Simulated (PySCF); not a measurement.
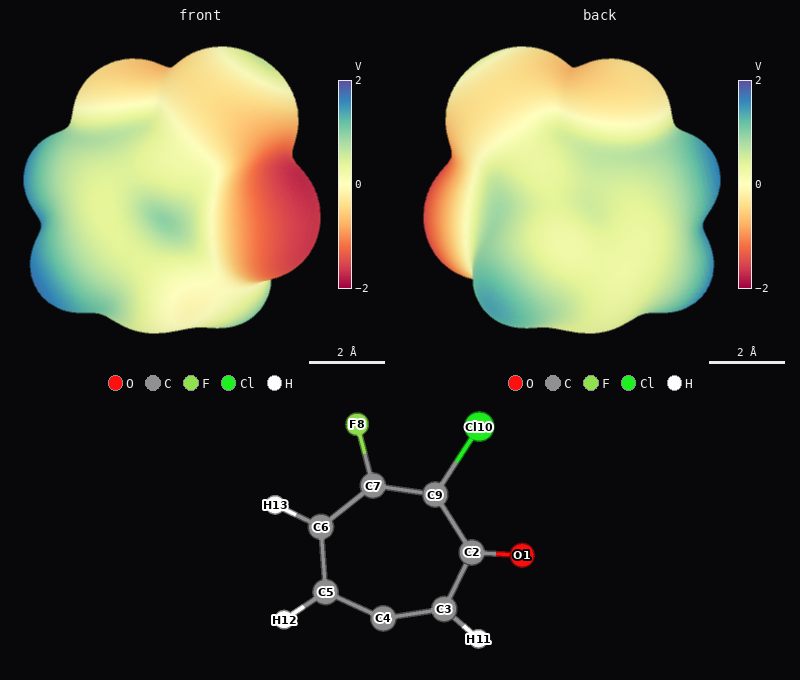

*C$_{7}$H$_{3}$ClFO (SMILES O=c1c[c]ccc(F)c1Cl) (doublet). The molecular electrostatic potential painted on the density surface at 0.002 e/bohr³, seen from the front and from behind; red is negative and blue positive. The bare structure is drawn below in the same view.*

Geometry: GFN2-xTB.

These are results of PySCF, UKS B3LYP, pcH-1 on C Cl F H O, non-relativistic, mean-field spin-orbit, GIAO, not measurements.

```json
{"atom": "O", "x (Å)": "2.7498", "y (Å)": "0.3880", "z (Å)": "0.6631"}
{"atom": "C", "x (Å)": "1.6399", "y (Å)": "0.1709", "z (Å)": "0.2387"}
{"atom": "C", "x (Å)": "1.2568", "y (Å)": "-1.1673", "z (Å)": "-0.3454"}
{"atom": "C", "x (Å)": "0.0770", "y (Å)": "-1.6308", "z (Å)": "-0.0789"}
{"atom": "C", "x (Å)": "-1.1969", "y (Å)": "-1.3419", "z (Å)": "0.2514"}
{"atom": "C", "x (Å)": "-1.6316", "y (Å)": "-0.0502", "z (Å)": "-0.0481"}
{"atom": "C", "x (Å)": "-0.7647", "y (Å)": "1.0369", "z (Å)": "-0.1692"}
{"atom": "F", "x (Å)": "-1.4069", "y (Å)": "2.1957", "z (Å)": "-0.4407"}
{"atom": "C", "x (Å)": "0.5979", "y (Å)": "1.1716", "z (Å)": "0.0792"}
{"atom": "Cl", "x (Å)": "1.2055", "y (Å)": "2.7845", "z (Å)": "0.1862"}
{"atom": "H", "x (Å)": "2.0293", "y (Å)": "-1.6580", "z (Å)": "-0.9131"}
{"atom": "H", "x (Å)": "-1.8733", "y (Å)": "-2.0754", "z (Å)": "0.6592"}
{"atom": "H", "x (Å)": "-2.6872", "y (Å)": "0.1766", "z (Å)": "-0.1002"}
```

**Describe the electrostatic potential map.**

The most negative region (about −1.7 V) lies over O1, the most positive (about +1.7 V) over H12 and H13. Cl10 shows a σ-hole: about +0.6 V at the tip opposite its bond, against about −0.7 V on its flanks. O1 is a likely acceptor of a hydrogen bond.

Cost: the PySCF run behind this (13 atoms in its input) needed 4.5 min of wall time on one thread of Intel Xeon at 2.5 GHz, with a peak memory of 0.97 GiB. The host was shared with other jobs, which can slow a run.
